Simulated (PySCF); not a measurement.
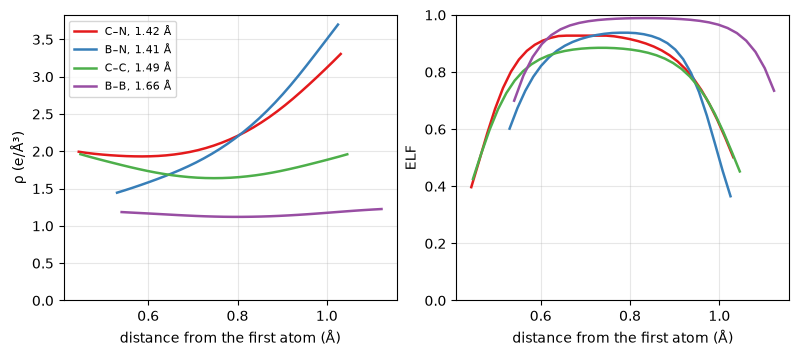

Figure 1: C3H12B2N2Si. Electron density and electron localisation function along straight lines between neighbouring atoms. The curves leave out the atomic cores.

Geometry: GFN2-xTB.

The calculation used PySCF 2.14.0, PBE0/pcSseg-1, SCF density, gas phase, non-relativistic.

```yaml
atoms:
  - { symbol: N, position_ang: [-0.5823, -2.6061, 0.5402] }
  - { symbol: B, position_ang: [-0.3104, -1.2189, 0.5664] }
  - { symbol: B, position_ang: [-1.4871, -0.1003, 0.2065] }
  - { symbol: Si, position_ang: [-1.9396, 0.3710, -1.6432] }
  - { symbol: N, position_ang: [1.0256, -0.8663, 0.8908] }
  - { symbol: C, position_ang: [1.6170, 0.4269, 0.9195] }
  - { symbol: C, position_ang: [0.7948, 1.6529, 0.6889] }
  - { symbol: C, position_ang: [1.7965, 1.2303, -0.3468] }
  - { symbol: H, position_ang: [-1.4877, -2.9927, 0.3474] }
  - { symbol: H, position_ang: [0.1044, -3.3112, 0.7488] }
  - { symbol: H, position_ang: [-2.1995, 0.3217, 1.0473] }
  - { symbol: H, position_ang: [-0.8859, 0.1511, -2.6544] }
  - { symbol: H, position_ang: [-2.3267, 1.7803, -1.8604] }
  - { symbol: H, position_ang: [-3.0884, -0.4089, -2.1452] }
  - { symbol: H, position_ang: [1.7050, -1.6001, 1.0323] }
  - { symbol: H, position_ang: [2.4135, 0.5098, 1.6555] }
  - { symbol: H, position_ang: [-0.2523, 1.5095, 0.4531] }
  - { symbol: H, position_ang: [0.9940, 2.5327, 1.2825] }
  - { symbol: H, position_ang: [2.6918, 1.8211, -0.4703] }
  - { symbol: H, position_ang: [1.4121, 0.8079, -1.2619] }
```

What can be read from the curves?

C–N (1.42 Å): the density is about 2 e/Å³ at the midpoint; the ELF peaks at about 0.95 between the atoms: localised, covalent bonding.
B–N (1.41 Å): the density is about 1.8 e/Å³ at the midpoint; the ELF peaks at about 0.95 between the atoms; a short, strongly polar bond.
C–C (1.49 Å): ρ is about 1.6 e/Å³ halfway; the ELF peaks at about 0.90 between the atoms: a covalent bond.
B–B (1.66 Å): ρ at the midpoint is about 1.1 e/Å³; the ELF peaks at about 1 between the atoms (a shared electron pair).

Time and hardware: the PBE0/pcSseg-1 NMR shielding run behind this (20 atoms in its input) took 88 s on one thread of Arm Neoverse N1, with a peak memory of 0.92 GiB. The host was shared with other jobs, which can slow a run.
